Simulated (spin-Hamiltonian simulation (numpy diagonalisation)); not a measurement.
# Angular dependence of the EPR lines of a nitrogen-centred radical

Each point is a computed resonance of a nitrogen-centred radical at 9.5 GHz for one direction of the field in the zy plane. Spin S = 1/2; g = 2.0079, 2.0060 and 2.0022 along x, y and z; A⊥(¹⁴N) = 10.6 MHz and A∥(¹⁴N) = 114 MHz.

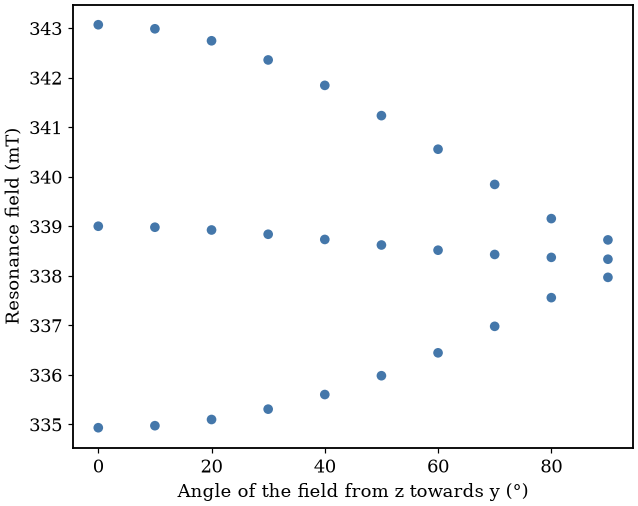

The ¹⁴N nucleus, with spin 1, splits the resonance into three. With the field along z the lines run from 334.9 to 343.1 mT, so |A| = g μ_B ΔB/h = 114 MHz for a mean step of 4.07 mT. With the field along y the lines run from 338.0 to 338.7 mT, so |A| = g μ_B ΔB/h = 10.6 MHz for a mean step of 0.38 mT.
